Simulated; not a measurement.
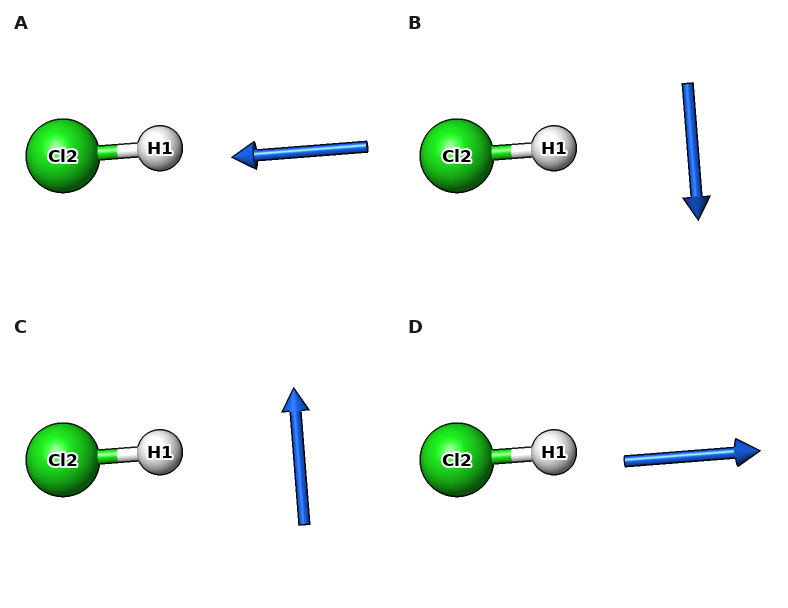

The same molecule four times, each with an arrow. Computed geometry: PBE0-D4/def2-TZVP optimisation. Properties computed with RKS PBE0-D4/def2-TZVP.

Question: Which arrow points along the dipole moment, from the negative to the positive end?

Answer: D. The dipole moment is 1.26 D; it points from the side of Cl2 to the side of H1 (the outermost atoms at the two ends).

Run time: the PBE0-D4/def2-TZVP relaxation behind this (2 atoms in its input) needed 0.45 s on 4 threads of Arm Neoverse V2. The host was shared with other jobs. The program was a development build.
